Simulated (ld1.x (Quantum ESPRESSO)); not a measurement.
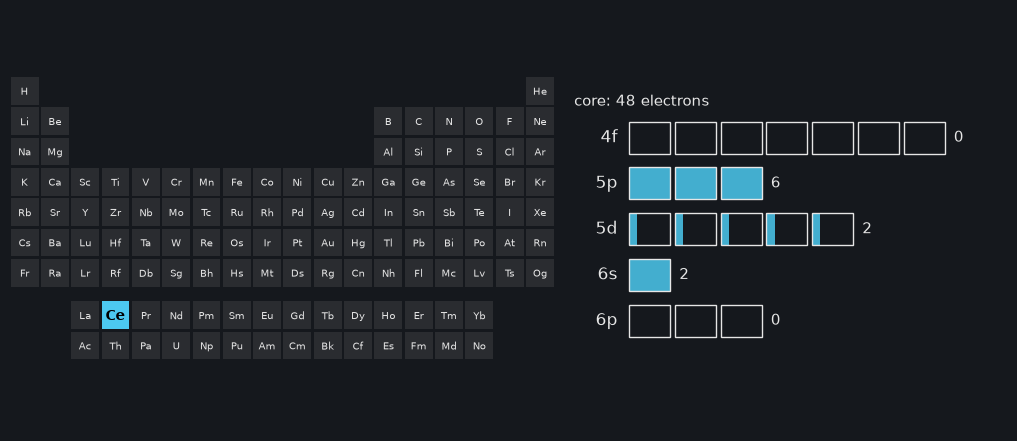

Fig. 1: Left, the place of cerium in the periodic table; right, the valence shells of the reference configuration: a box for each of the 2l + 1 orbitals, shaded by the share of the shell that is filled, with the electron count at the right.

**Pseudopotential generation: Ce (part 1 of 2)**

System: cerium (Ce, Z = 58), core [Kr] 4d10 5s2, reference valence 4f0 5p6 5d2 6s2 6p0, valence charge 10.
Method: TM potential, Wu–Cohen, non-relativistic, made with ld1.x (Quantum ESPRESSO) 7.5.

### The input
```
 &input
   title='Ce', zed=58., rel=0, dft='WC', iswitch=3,
   config='[Xe] 4f0 5d2 6s2 6p0',
   nld=4, rlderiv=3.95, eminld=-4.0, emaxld=5.0, deld=0.02
 /
 &inputp
   pseudotype=2, tm=.true., lloc=2,
   nlcc=.true., rcore=0.88,
   file_pseudopw='Ce.UPF', file_wfcaegen='ae.wfc', file_wfcncgen='nc.wfc', file_beta='beta', file_chi='chi'
 /
4
6S  1  0   2.00   0.00  3.30  3.30  0.0
5P  2  1   6.00   0.00  1.80  1.80  0.0
4F  4  3   0.00   0.00  0.80  0.80  0.0
5D  3  2   2.00   0.00  3.65  3.65  0.0
 &test
   configts(1)='4f0 5p6 5d2 6s2 6p0'
 /
```

### Input of the test run
```
 &input
   title='Ce', zed=58., rel=0, dft='WC', iswitch=2,
   config='[Xe] 4f0 5d2 6s2 6p0'
 /
 &test
   file_pseudo='Ce.UPF', nconf=8,
   configts(1)='4f0 5p6 5d2 6s2 6p0',
   configts(2)='4f1 5p6 5d1 6s2 6p0',
   configts(3)='4f1 5p6 5d1 6s1 6p0',
   configts(4)='4f1 5p6 5d1 6s0 6p0',
   configts(5)='4f1 5p6 5d0 6s2 6p1',
   configts(6)='4f0 5p6 5d2 6s1 6p0',
   configts(7)='4f1 5p6 5d1 6s0 6p2',
   configts(8)='4f1 5p6 5d2 6s1 6p0'
 /
```

Hardware: 1 CPU thread, shared host.

Run as:
```bash
ld1.x < Ce.in > Ce.out
```

### The program's output
```
     Program LD1 v.7.5
     --------------------------- All-electron run ----------------------------

     Ce

     atomic number is 58.00
     dft =WC   lsd =0 sic =0 latt =0  beta=0.20 tr2=1.0E-14
     Exchange-correlation= WC
                           (   1   4  11   4   0   0   0)
     mesh =1255 r(mesh) = 100.94310 a.u. xmin = -7.00 dx = 0.01250
     1 Ry =  13.60569312 eV

     n l     nl                  e(Ry)          e(Ha)          e(eV)
     1 0     1S 1( 2.00)     -2815.2833     -1407.6417    -38303.8807
     2 0     2S 1( 2.00)      -438.2930      -219.1465     -5963.2800
     2 1     2P 1( 6.00)      -414.6287      -207.3143     -5641.3108
     3 0     3S 1( 2.00)       -94.8809       -47.4405     -1290.9210
     3 1     3P 1( 6.00)       -84.6425       -42.3212     -1151.6198
     4 0     4S 1( 2.00)       -19.5380        -9.7690      -265.8281
     4 1     4P 1( 6.00)       -15.7067        -7.8534      -213.7009
     3 2     3D 1(10.00)       -65.5432       -32.7716      -891.7609
     5 0     5S 1( 2.00)        -2.9574        -1.4787       -40.2373
     5 1     5P 1( 6.00)        -1.8764        -0.9382       -25.5302
     4 2     4D 1(10.00)        -8.9755        -4.4878      -122.1180
     4 3     4F 1( 0.00)        -1.1447        -0.5724       -15.5747
     5 2     5D 1( 2.00)        -0.3513        -0.1756        -4.7791
     6 0     6S 1( 2.00)        -0.2753        -0.1376        -3.7452
     6 1     6P 1( 0.00)        -0.1068        -0.0534        -1.4532

     final scf error:  6.0E-15 reached in  32 iterations

     Etot =  -17136.308570 Ry,   -8568.154285 Ha, -233151.355664 eV

     Ekin =   17130.690996 Ry,    8565.345498 Ha,  233074.924682 eV
     Encl =  -40536.873374 Ry,  -20268.436687 Ha, -551532.259291 eV
     Eh   =    6671.959904 Ry,    3335.979952 Ha,   90776.638977 eV
     Exc  =    -402.086096 Ry,    -201.043048 Ha,   -5470.660031 eV

     normalization and overlap integrals

     s(1S/1S) =  1.000000  <r> =   0.0262  <r2> =    0.0009  r(max) =   0.0175
     s(2S/2S) =  1.000000  <r> =   0.1121  <r2> =    0.0148  r(max) =   0.0956
     s(2P/2P) =  1.000000  <r> =   0.0953  <r2> =    0.0110  r(max) =   0.0744
     s(3S/3S) =  1.000000  <r> =   0.2936  <r2> =    0.0982  r(max) =   0.2697
     s(3P/3P) =  1.000000  <r> =   0.2834  <r2> =    0.0929  r(max) =   0.2565
     s(4S/4S) =  1.000000  <r> =   0.6655  <r2> =    0.4991  r(max) =   0.6232
     s(4P/4P) =  1.000000  <r> =   0.6849  <r2> =    0.5324  r(max) =   0.6310
     s(3D/3D) =  1.000000  <r> =   0.2543  <r2> =    0.0761  r(max) =   0.2074
     s(5S/5S) =  1.000000  <r> =   1.5525  <r2> =    2.7040  r(max) =   1.4043
     s(5P/5P) =  1.000000  <r> =   1.7297  <r2> =    3.3834  r(max) =   1.5327
     s(4D/4D) =  1.000000  <r> =   0.7345  <r2> =    0.6239  r(max) =   0.6470
     s(4F/4F) =  1.000000  <r> =   0.9496  <r2> =    1.1329  r(max) =   0.6717
     s(5D/5D) =  1.000000  <r> =   2.5743  <r2> =    7.8722  r(max) =   1.9928
     s(6S/6S) =  1.000000  <r> =   4.3299  <r2> =   21.1807  r(max) =   3.7699
     s(6P/6P) =  1.000000  <r> =   5.6293  <r2> =   36.3981  r(max) =   4.6625

     ------------------------ End of All-electron run ------------------------

     --------------------- Generating NC pseudopotential ---------------------

      Generating local pot.: lloc=2, matching radius rcloc =   3.6500

      Computing core charge for nlcc:

       r > 0.88 : true rho core
       r < 0.88 : rho core = a sin(br)/r    a=  40.14  b=   2.91

      Integrated core pseudo-charge :  18.72

      Wfc   6S  rcut= 3.286  Using Troullier-Martins method

      Wfc   5P  rcut= 1.803  Using Troullier-Martins method

      Wfc   4F  rcut= 0.790  Using Troullier-Martins method

     ------------------- End of pseudopotential generation -------------------

     --------------------------- All-electron run ----------------------------

     Ce

     atomic number is 58.00
     dft =WC   lsd =0 sic =0 latt =0  beta=0.20 tr2=1.0E-14
     Exchange-correlation= WC
                           (   1   4  11   4   0   0   0)
     mesh =1255 r(mesh) = 100.94310 a.u. xmin = -7.00 dx = 0.01250
     1 Ry =  13.60569312 eV

     n l     nl                  e(Ry)          e(Ha)          e(eV)
     1 0     1S 1( 2.00)     -2815.2833     -1407.6417    -38303.8807
     2 0     2S 1( 2.00)      -438.2930      -219.1465     -5963.2800
     2 1     2P 1( 6.00)      -414.6287      -207.3143     -5641.3108
     3 0     3S 1( 2.00)       -94.8809       -47.4405     -1290.9210
     3 1     3P 1( 6.00)       -84.6425       -42.3212     -1151.6198
     4 0     4S 1( 2.00)       -19.5380        -9.7690      -265.8281
     4 1     4P 1( 6.00)       -15.7067        -7.8534      -213.7009
     3 2     3D 1(10.00)       -65.5432       -32.7716      -891.7609
     5 0     5S 1( 2.00)        -2.9574        -1.4787       -40.2373
     5 1     5P 1( 6.00)        -1.8764        -0.9382       -25.5302
     4 2     4D 1(10.00)        -8.9755        -4.4878      -122.1180
     4 3     4F 1( 0.00)        -1.1447        -0.5724       -15.5747
     5 2     5D 1( 2.00)        -0.3513        -0.1756        -4.7791
     6 0     6S 1( 2.00)        -0.2753        -0.1376        -3.7452
     6 1     6P 1( 0.00)        -0.1068        -0.0534        -1.4532

     final scf error:  6.0E-15 reached in  32 iterations

     Etot =  -17136.308570 Ry,   -8568.154285 Ha, -233151.355664 eV

     Ekin =   17130.690996 Ry,    8565.345498 Ha,  233074.924682 eV
     Encl =  -40536.873374 Ry,  -20268.436687 Ha, -551532.259291 eV
     Eh   =    6671.959904 Ry,    3335.979952 Ha,   90776.638977 eV
     Exc  =    -402.086096 Ry,    -201.043048 Ha,   -5470.660031 eV

     normalization and overlap integrals

     s(1S/1S) =  1.000000  <r> =   0.0262  <r2> =    0.0009  r(max) =   0.0175
     s(2S/2S) =  1.000000  <r> =   0.1121  <r2> =    0.0148  r(max) =   0.0956
     s(2P/2P) =  1.000000  <r> =   0.0953  <r2> =    0.0110  r(max) =   0.0744
     s(3S/3S) =  1.000000  <r> =   0.2936  <r2> =    0.0982  r(max) =   0.2697
     s(3P/3P) =  1.000000  <r> =   0.2834  <r2> =    0.0929  r(max) =   0.2565
     s(4S/4S) =  1.000000  <r> =   0.6655  <r2> =    0.4991  r(max) =   0.6232
     s(4P/4P) =  1.000000  <r> =   0.6849  <r2> =    0.5324  r(max) =   0.6310
     s(3D/3D) =  1.000000  <r> =   0.2543  <r2> =    0.0761  r(max) =   0.2074
     s(5S/5S) =  1.000000  <r> =   1.5525  <r2> =    2.7040  r(max) =   1.4043
     s(5P/5P) =  1.000000  <r> =   1.7297  <r2> =    3.3834  r(max) =   1.5327
     s(4D/4D) =  1.000000  <r> =   0.7345  <r2> =    0.6239  r(max) =   0.6470
     s(4F/4F) =  1.000000  <r> =   0.9496  <r2> =    1.1329  r(max) =   0.6717
     s(5D/5D) =  1.000000  <r> =   2.5743  <r2> =    7.8722  r(max) =   1.9928
     s(6S/6S) =  1.000000  <r> =   4.3299  <r2> =   21.1807  r(max) =   3.7699
     s(6P/6P) =  1.000000  <r> =   5.6293  <r2> =   36.3981  r(max) =   4.6625

     ------------------------ End of All-electron run ------------------------

     Computing logarithmic derivative in   3.93860
     Computing logarithmic derivative in   3.93860
     Computing the partial wave expansion
     R is outside the sphere for l=    0 j= 0.00
     R is outside the sphere for l=    1 j= 0.00
       no projector for channel:   2
     R is outside the sphere for l=    3 j= 0.00

     ---------------------- Testing the pseudopotential ----------------------

     Ce

     atomic number is 58.00   valence charge is 10.00
     dft =WC   lsd =0 sic =0 latt =0  beta=0.20 tr2=1.0E-14
     mesh =1255 r(mesh) = 100.94310 xmin = -7.00 dx = 0.01250

     n l     nl             e AE (Ry)        e PS (Ry)    De AE-PS (Ry)
     4 3     4F   1( 0.00)       -1.14472       -1.14472       -0.00000
     2 1     5P   1( 6.00)       -1.87643       -1.87643        0.00000
     3 2     5D   1( 2.00)       -0.35125       -0.35125        0.00000
     1 0     6S   1( 2.00)       -0.27527       -0.27527        0.00000
     3 1     6P   1( 0.00)       -0.10681       -0.12288        0.01606  !

     eps = 8.4E-15  iter = 16

     Etot =  -17136.308570 Ry,   -8568.154285 Ha, -233151.355664 eV
     Etotps =   -92.253903 Ry,     -46.126951 Ha,   -1255.178290 eV

     Ekin =      15.574283 Ry,       7.787142 Ha,     211.898917 eV
     Encl =     -94.627472 Ry,     -47.313736 Ha,   -1287.472346 eV
     Ehrt =      38.721296 Ry,      19.360648 Ha,     526.830065 eV
     Ecxc =     -51.602235 Ry,     -25.801118 Ha,    -702.084179 eV
     (Ecc =     -42.446421 Ry,     -21.223210 Ha,    -577.512973 eV)
     Epseu=      -0.319774 Ry,      -0.159887 Ha,      -4.350746 eV

     ---------------------- End of pseudopotential test ----------------------
```

### Output of the test run (extracts)
```
     ---------------------- Testing the pseudopotential ----------------------

     Ce

     atomic number is 58.00   valence charge is 10.00
     dft =WC   lsd =0 sic =0 latt =0  beta=0.20 tr2=1.0E-14
     mesh =1255 r(mesh) = 100.94310 xmin = -7.00 dx = 0.01250

     n l     nl             e AE (Ry)        e PS (Ry)    De AE-PS (Ry)
     4 3     4F   1( 0.00)       -1.14472       -1.14472       -0.00000
     2 1     5P   1( 6.00)       -1.87643       -1.87643       -0.00000
     3 2     5D   1( 2.00)       -0.35125       -0.35125       -0.00000
     1 0     6S   1( 2.00)       -0.27527       -0.27527       -0.00000
     3 1     6P   1( 0.00)       -0.10681       -0.12288        0.01606  !

     eps = 7.7E-15  iter = 17

     Etot =  -17136.308570 Ry,   -8568.154285 Ha, -233151.355667 eV
     Etotps =   -92.253902 Ry,     -46.126951 Ha,   -1255.178278 eV

     Ekin =      15.574284 Ry,       7.787142 Ha,     211.898929 eV
     Encl =     -94.627472 Ry,     -47.313736 Ha,   -1287.472346 eV
     Ehrt =      38.721296 Ry,      19.360648 Ha,     526.830064 eV
     Ecxc =     -51.602235 Ry,     -25.801118 Ha,    -702.084180 eV
     (Ecc =     -42.446421 Ry,     -21.223210 Ha,    -577.512973 eV)
     Epseu=      -0.319774 Ry,      -0.159887 Ha,      -4.350745 eV

     ---------------------- End of pseudopotential test ----------------------

     ---------------------- Testing the pseudopotential ----------------------

     Ce

     atomic number is 58.00   valence charge is 10.00
     dft =WC   lsd =0 sic =0 latt =0  beta=0.20 tr2=1.0E-14
     mesh =1255 r(mesh) = 100.94310 xmin = -7.00 dx = 0.01250

     n l     nl             e AE (Ry)        e PS (Ry)    De AE-PS (Ry)
     4 3     4F   1( 1.00)       -0.65864       -0.52864       -0.12999  !
     2 1     5P   1( 6.00)       -1.69385       -1.68158       -0.01227  !
     3 2     5D   1( 1.00)       -0.27271       -0.26742       -0.00528  !
     1 0     6S   1( 2.00)       -0.26087       -0.26240        0.00153
     3 1     6P   1( 0.00)       -0.10448       -0.10282       -0.00167

     eps = 6.5E-15  iter = 14

     Etot =  -17136.893523 Ry,   -8568.446762 Ha, -233159.314361 eV
     Etotps =   -92.776942 Ry,     -46.388471 Ha,   -1262.294606 eV
     dEtot_ae =      -0.584953 Ry
     dEtot_ps =      -0.523040 Ry,   Delta E=      -0.061913 Ry

     Ekin =      39.422020 Ry,      19.711010 Ha,     536.363906 eV
     Encl =     -96.416593 Ry,     -48.208296 Ha,   -1311.814573 eV
     Ehrt =      40.252750 Ry,      20.126375 Ha,     547.666564 eV
     Ecxc =     -52.833496 Ry,     -26.416748 Ha,    -718.836331 eV
     (Ecc =     -42.446421 Ry,     -21.223210 Ha,    -577.512973 eV)
     Epseu=     -23.201624 Ry,     -11.600812 Ha,    -315.674172 eV

     ---------------------- End of pseudopotential test ----------------------

     ---------------------- Testing the pseudopotential ----------------------

     Ce

     atomic number is 58.00   valence charge is 10.00
     dft =WC   lsd =0 sic =0 latt =0  beta=0.20 tr2=1.0E-14
     mesh =1255 r(mesh) = 100.94310 xmin = -7.00 dx = 0.01250

     n l     nl             e AE (Ry)        e PS (Ry)    De AE-PS (Ry)
     4 3     4F   1( 1.00)       -1.08273       -0.95682       -0.12592  !
     2 1     5P   1( 6.00)       -2.11609       -2.10789       -0.00820  !
     3 2     5D   1( 1.00)       -0.67131       -0.66987       -0.00143
     1 0     6S   1( 1.00)       -0.59213       -0.59863        0.00651  !
     3 1     6P   1( 0.00)       -0.39710       -0.39959        0.00249

     eps = 2.1E-15  iter = 18

     Etot =  -17136.468919 Ry,   -8568.234459 Ha, -233153.537318 eV
     Etotps =   -92.348606 Ry,     -46.174303 Ha,   -1256.466789 eV
     dEtot_ae =      -0.160348 Ry
     dEtot_ps =      -0.094704 Ry,   Delta E=      -0.065645 Ry

     Ekin =      39.554774 Ry,      19.777387 Ha,     538.170120 eV
     Encl =     -92.165643 Ry,     -46.082822 Ha,   -1253.977457 eV
     Ehrt =      36.268880 Ry,      18.134440 Ha,     493.463257 eV
     Ecxc =     -52.552936 Ry,     -26.276468 Ha,    -715.019124 eV
     (Ecc =     -42.446421 Ry,     -21.223210 Ha,    -577.512973 eV)
     Epseu=     -23.453681 Ry,     -11.726840 Ha,    -319.103585 eV

     ---------------------- End of pseudopotential test ----------------------

     ---------------------- Testing the pseudopotential ----------------------

     Ce

     atomic number is 58.00   valence charge is 10.00
     dft =WC   lsd =0 sic =0 latt =0  beta=0.20 tr2=1.0E-14
     mesh =1255 r(mesh) = 100.94310 xmin = -7.00 dx = 0.01250

     n l     nl             e AE (Ry)        e PS (Ry)    De AE-PS (Ry)
     4 3     4F   1( 1.00)       -1.57618       -1.44914       -0.12704  !
     2 1     5P   1( 6.00)       -2.60329       -2.59908       -0.00421
     3 2     5D   1( 1.00)       -1.12265       -1.12662        0.00398
     1 0     6S   1( 0.00)       -0.95252       -0.96830        0.01578  !
     3 1     6P   1( 0.00)       -0.72083       -0.73438        0.01355  !

     eps = 8.6E-16  iter = 14

     Etot =  -17135.702115 Ry,   -8567.851057 Ha, -233143.104418 eV
     Etotps =   -91.570782 Ry,     -45.785391 Ha,   -1245.883954 eV
     dEtot_ae =       0.606456 Ry
     dEtot_ps =       0.683120 Ry,   Delta E=      -0.076665 Ry

     Ekin =      39.720150 Ry,      19.860075 Ha,     540.420166 eV
     Encl =     -87.231163 Ry,     -43.615582 Ha,   -1186.840435 eV
     Ehrt =      32.101825 Ry,      16.050913 Ha,     436.767584 eV
     Ecxc =     -52.279410 Ry,     -26.139705 Ha,    -711.297607 eV
     (Ecc =     -42.446421 Ry,     -21.223210 Ha,    -577.512973 eV)
     Epseu=     -23.882184 Ry,     -11.941092 Ha,    -324.933662 eV

     ---------------------- End of pseudopotential test ----------------------

     ---------------------- Testing the pseudopotential ----------------------

     Ce

     atomic number is 58.00   valence charge is 10.00
     dft =WC   lsd =0 sic =0 latt =0  beta=0.20 tr2=1.0E-14
     mesh =1255 r(mesh) = 100.94310 xmin = -7.00 dx = 0.01250

     n l     nl             e AE (Ry)        e PS (Ry)    De AE-PS (Ry)
     4 3     4F   1( 1.00)       -0.90254       -0.75978       -0.14276  !
     2 1     5P   1( 6.00)       -1.91431       -1.89723       -0.01708  !
     3 2     5D   1( 0.00)       -0.43463       -0.42606       -0.00857  !
     1 0     6S   1( 2.00)       -0.34738       -0.34781        0.00043
     3 1     6P   1( 1.00)       -0.16624       -0.16596       -0.00028

     eps = 7.0E-16  iter = 17

     Etot =  -17136.676239 Ry,   -8568.338119 Ha, -233156.358055 eV
     Etotps =   -92.565065 Ry,     -46.282533 Ha,   -1259.411874 eV
     dEtot_ae =      -0.367669 Ry
     dEtot_ps =      -0.311164 Ry,   Delta E=      -0.056505 Ry

     Ekin =      38.824900 Ry,      19.412450 Ha,     528.239674 eV
     Encl =     -93.877632 Ry,     -46.938816 Ha,   -1277.270253 eV
     Ehrt =      38.369811 Ry,      19.184906 Ha,     522.047877 eV
     Ecxc =     -52.586360 Ry,     -26.293180 Ha,    -715.473875 eV
     (Ecc =     -42.446421 Ry,     -21.223210 Ha,    -577.512973 eV)
     Epseu=     -23.295785 Ry,     -11.647892 Ha,    -316.955296 eV

     ---------------------- End of pseudopotential test ----------------------

     ---------------------- Testing the pseudopotential ----------------------

     Ce

     atomic number is 58.00   valence charge is 10.00
     dft =WC   lsd =0 sic =0 latt =0  beta=0.20 tr2=1.0E-14
     mesh =1255 r(mesh) = 100.94310 xmin = -7.00 dx = 0.01250

     n l     nl             e AE (Ry)        e PS (Ry)    De AE-PS (Ry)
     4 3     4F   1( 0.00)       -1.57956       -1.57181       -0.00775  !
     2 1     5P   1( 6.00)       -2.31003       -2.30637       -0.00366
     3 2     5D   1( 2.00)       -0.76757       -0.76600       -0.00157
     1 0     6S   1( 1.00)       -0.62190       -0.62221        0.00031
     3 1     6P   1( 0.00)       -0.41346       -0.44403        0.03057  !

     eps = 7.6E-15  iter = 12

     Etot =  -17135.862206 Ry,   -8567.931103 Ha, -233145.282578 eV
     Etotps =   -91.807442 Ry,     -45.903721 Ha,   -1249.103881 eV
     dEtot_ae =       0.446364 Ry
     dEtot_ps =       0.446460 Ry,   Delta E=      -0.000096 Ry

     Ekin =      15.689007 Ry,       7.844503 Ha,     213.459813 eV
     Encl =     -90.361918 Ry,     -45.180959 Ha,   -1229.436533 eV
     Ehrt =      34.697664 Ry,      17.348832 Ha,     472.085775 eV
     Ecxc =     -51.324446 Ry,     -25.662223 Ha,    -698.304661 eV
     (Ecc =     -42.446421 Ry,     -21.223210 Ha,    -577.512973 eV)
     Epseu=      -0.507749 Ry,      -0.253874 Ha,      -6.908276 eV

     ---------------------- End of pseudopotential test ----------------------
```

(Continued in part 2.) Outcome of the run: generated, with a ghost state.

The calculation behind this took 2 s (wall time) on one thread (processor not recorded).
